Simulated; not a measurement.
# Nb2C: the cost of one run

Computed with an electronic-structure code (DFT PBE+D3(BJ), scalar-relativistic, plane waves, PAW, unless a step's input says otherwise).

## Step 1: The system as given

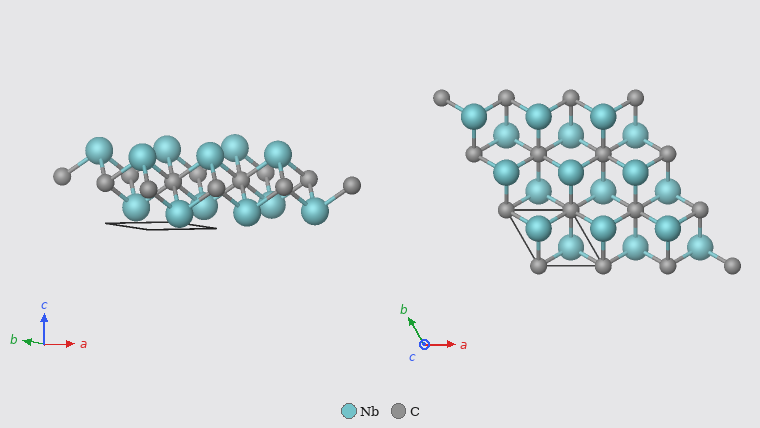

The starting structure, seen from the side (left, normal up) and from above (right) (niobium teal, carbon grey; 3×3 surface cells (two deep in side views), with atoms on the cell's edges repeated; the outline under the slab is one cell, and the vacuum is left out).

Coordinates:

```
Nb C
1.0
     3.17512    0.00000    0.00000
    -1.58756    2.74973    0.00000
     0.00000    0.00000   30.00000
Nb C
2 1
Direct
  0.33333 0.66667 0.54268
  0.66667 0.33333 0.45732
  0.00000 0.00000 0.50000
```

## Step 2: Probe: one point at the start

The sheet is isolated along c: the input cuts the Coulomb interaction between periodic copies.

input.yaml

```yaml
crystal:
  lattice:
    - [3.17512, 0.0, 0.0]
    - [-1.58756, 2.7497345801, 0.0]
    - [0.0, 0.0, 30.0]
  atoms:
    - { symbol: Nb, position: [0.3333333333, 0.6666666667, 0.5426775203] }
    - { symbol: Nb, position: [0.6666666667, 0.3333333333, 0.4573224797] }
    - { symbol: C, position: [0.0, 0.0, 0.5] }
  periodic: [true, true, false]
basis:
  ecutwfc: 420
kpoints:
  mp_grid: { grid: [6, 6, 1] }
hamiltonian:
  xc: pbe
  dispersion: d3bj
scf:
  occupations: { method: gaussian, width: 0.1 }
output:
  forces: true
  stress: true
  eigenvalues: true
```

Q: Estimate wall time and peak memory on 1 thread of an Arm CPU, shared host.

About 2.6 s, with a peak of 0.41 GiB.
